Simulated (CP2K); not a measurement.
# C 1s spectrum of tetramethoxysilane

Tetramethoxysilane (C₄H₁₂O₄Si) as a free molecule: its C 1s excitations, computed by linear-response time-dependent DFT in CP2K (PBE with 45 % exact exchange, aug-pc-1 basis) at a relaxed geometry; the core level is corrected by the GW2X method. Each line is drawn as a Gaussian of 0.5 eV full width. The dashed line marks the ionisation threshold.

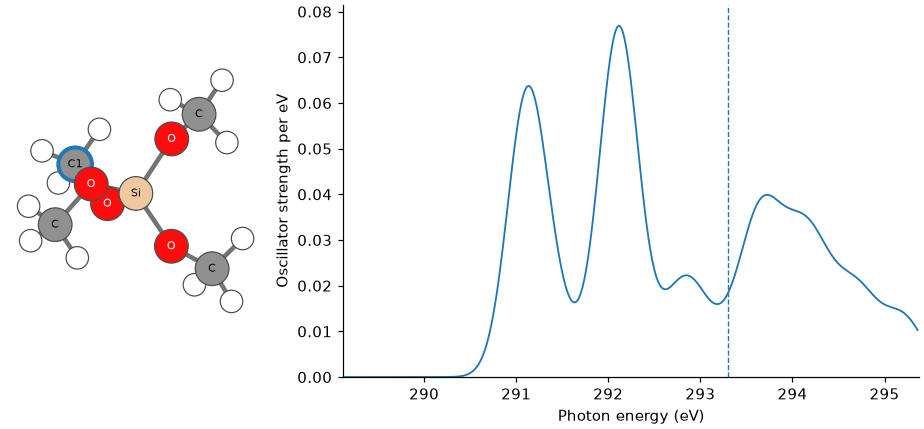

The first maximum lies at 291.1 eV, 2.2 eV below the threshold at 293.3 eV. C1 stands for four atoms with the same bonds; the curves are for one atom. Against measured spectra such C 1s lines come out up to 2.5 eV too high, by how much varies from molecule to molecule. Vibrations aren't included. Lines above the threshold stand for a continuum and depend on the basis set.

Measured cost: 95 s on 2 threads of Arm Neoverse V1, shared host (CP2K, core-level spectrum, PBEh(45%), all-electron, C4H12O4Si, 21 atoms, basis aug-pc-1).
